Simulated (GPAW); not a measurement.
# Across a slab of Mg

Mg, hexagonal, space group P6₃/mmc (No. 194), with a = 3.190 Å and c = 5.188 Å. An unrelaxed 10.4 Å thick slab with its faces normal to [001] was run with PBE in GPAW. The curves are averages over planes parallel to the faces: above, the electron density less that of free spherical atoms; below, what this does to the electrostatic potential. Grey lines mark the atomic planes; the vacuum lies on both sides.

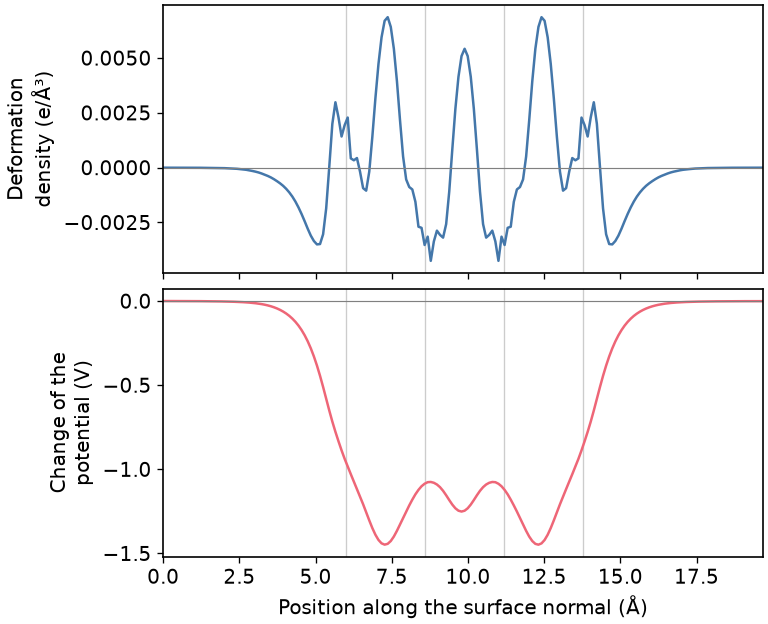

Averaged over the slab the potential changes by −1.06 V. Superposed free atoms alone have a mean inner potential of 10.41 V, so the slab comes to 9.35 V. Free atoms have wide outer clouds; in the solid these are drawn in, which lowers the mean potential. An electron wave that passes through is shifted in phase by this potential, which is how electron holography measures it.

Values given without a source come from calculations.

Wall times of the underlying runs (GPAW, PBE, Mg, cutoff 450 eV), all on 4 MPI ranks of Intel Xeon Platinum 8259CL at 2.50GHz (Skylake/Cascade Lake), shared host:

| run | atoms | k-mesh | wall time |
| --- | --- | --- | --- |
| SCF and density | 2 | 8×8×5 | 6.6 s |
| slab of the crystal | – | 5×3×1 | 26 s |
